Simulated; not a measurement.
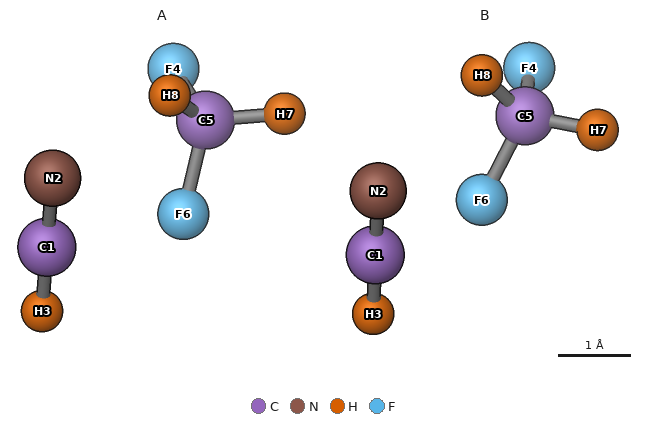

Two geometries of C$_{2}$H$_{3}$F$_{2}$N (coarse preliminary run), drawn at one scale. One is the start of a relaxation, the other its converged end. A ball-and-stick model, seen from a free direction.

All numbers below come from RKS PBE-D4/def2-SVP. Set-up: force threshold 0.03 eV/Å; at most 250 steps.

Question: Which of the two is the end point?

Answer: Structure A is the relaxed one. The energy falls by 10.9 kJ/mol in 10 geometry steps. The largest force component goes from 2.7 to 0.016 eV/Å. F4 moves most after the best rigid fit: 0.49 Å. Largest moves by element: F 0.49 Å, H 0.42 Å, N 0.24 Å, C 0.17 Å. Among the contacts that change: C1–N2 1.139 → 1.167 Å, C1–H3 1.059 → 1.087 Å, C5–F6 1.350 → 1.371 Å, C5–H8 1.097 → 1.113 Å. The run took 4.2 s on 4 threads of Intel Xeon 6975P-C (shared host).

Limits of the set-up: the start holds two separate molecules, 2.8 Å apart at their closest, whose relative position is a soft coordinate.
